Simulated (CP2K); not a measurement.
# Core excitations of water at the O K edge

Water (H₂O) as a free molecule: its O 1s excitations, computed by linear-response time-dependent DFT in CP2K (PBE with 45 % exact exchange, aug-cc-pVTZ basis) at a relaxed geometry; the core level is corrected by the GW2X method. Each line is drawn as a Gaussian of 0.5 eV full width. The dashed line marks the ionisation threshold.

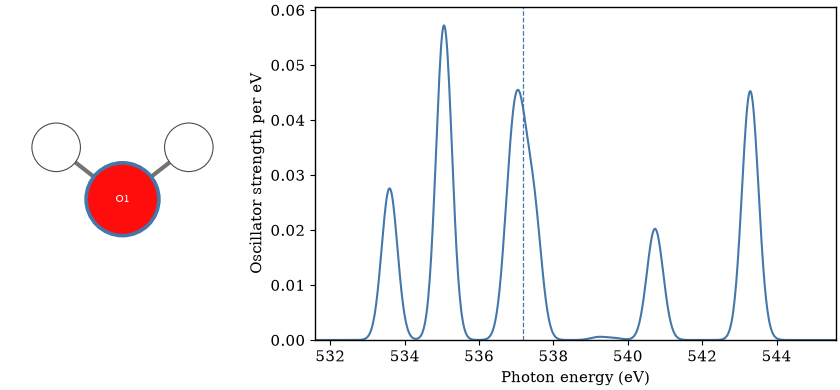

The first maximum lies at 533.6 eV, 3.6 eV below the threshold at 537.2 eV. Vibrations and relativity are left out; lines and thresholds can be off by up to about 3 eV. Lines above the threshold stand for a continuum and depend on the basis set.

Measured cost: 6.8 s on 2 threads of Arm Neoverse V2, shared host (CP2K, core-level spectrum, PBEh(45%), all-electron, H2O, 3 atoms, basis aug-cc-pVTZ).
